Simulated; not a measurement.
```xyz
14
charge 0, multiplicity 1
Si   -0.5573    1.9994    0.2672
C     1.3077   -0.2518    0.3123
C     1.0970   -1.2554   -0.8011
H     1.0995    0.7807   -0.0616
H    -0.4298    1.7934    1.7753
C    -1.9250    0.7043    0.0126
H     0.6851   -0.4548    1.1832
H     2.3469   -0.2025    0.6449
H     1.3627   -2.2618   -0.4693
H     1.7110   -1.0195   -1.6725
H     0.0541   -1.2798   -1.1236
H    -1.8169   -0.2181    0.5871
H    -2.8363    1.1981    0.3843
H    -2.0985    0.4678   -1.0388
```

Describe the molecule in this file.

Formula C₃H₁₀Si. Judged by distances it falls into 2 fragments: CH4Si, C2H6. This geometry has C1 symmetry. Coordination: 1 Si bent; 3 C tetrahedral.

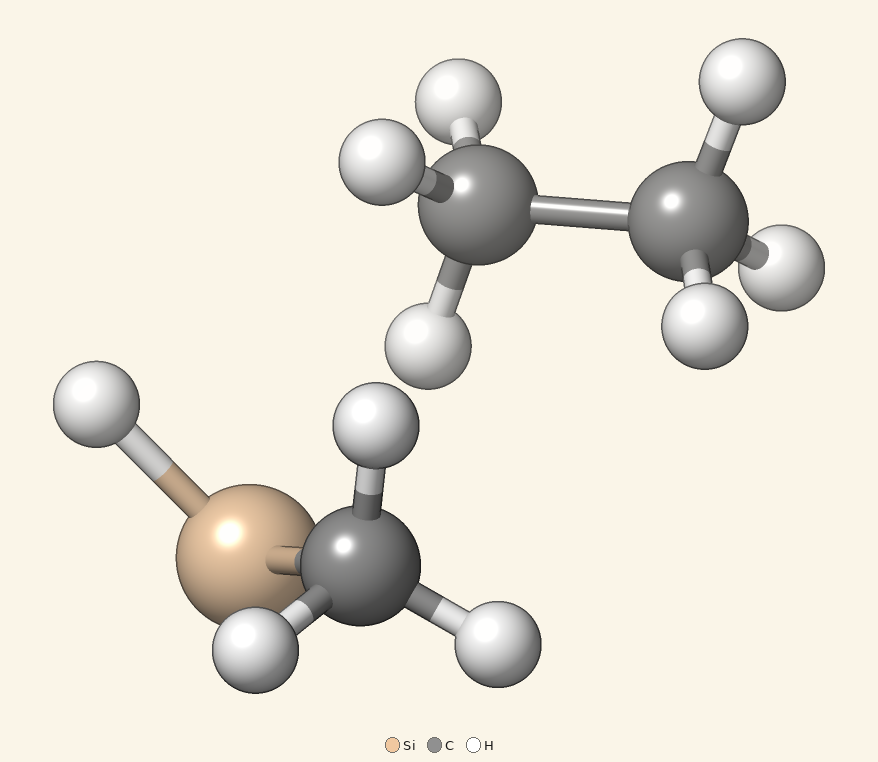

(Drawn from a calculation with the program.)

Cost: the B3LYP-D4/def2-TZVPP run behind this (14 atoms in its input) took 2.1 s of wall time on 4 threads of Arm Neoverse V2. The host was shared with other jobs. The program was a development build.
